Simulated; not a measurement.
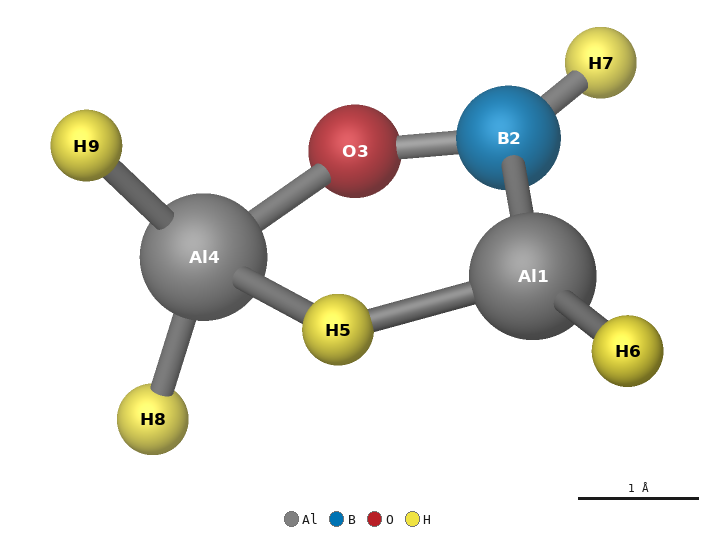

The view is orthographic, and the bar gives the scale. The geometry was computed by an optimisation with PBE0-D4/def2-TZVP. No frequency run is at hand to confirm it as a minimum.

Reconstruct the coordinates (Å) as seen: x to the right, y up, z towards the viewer, origin at the mean of the atomic positions.

```xyz
9
Al2BH5O
Al   1.29  -0.33   0.96
B    1.09   0.83  -0.85
O   -0.20   0.72  -1.15
Al  -1.46  -0.17  -0.27
H   -0.34  -0.78   1.06
H    2.09  -0.96   2.19
H    1.86   1.46  -1.52
H   -1.89  -1.53  -0.97
H   -2.45   0.76   0.55
```

The PBE0-D4/def2-TZVP run behind this (9 atoms in its input) needed 30 s on 2 threads of Arm Neoverse V2. The host was shared, and the program was a development build.
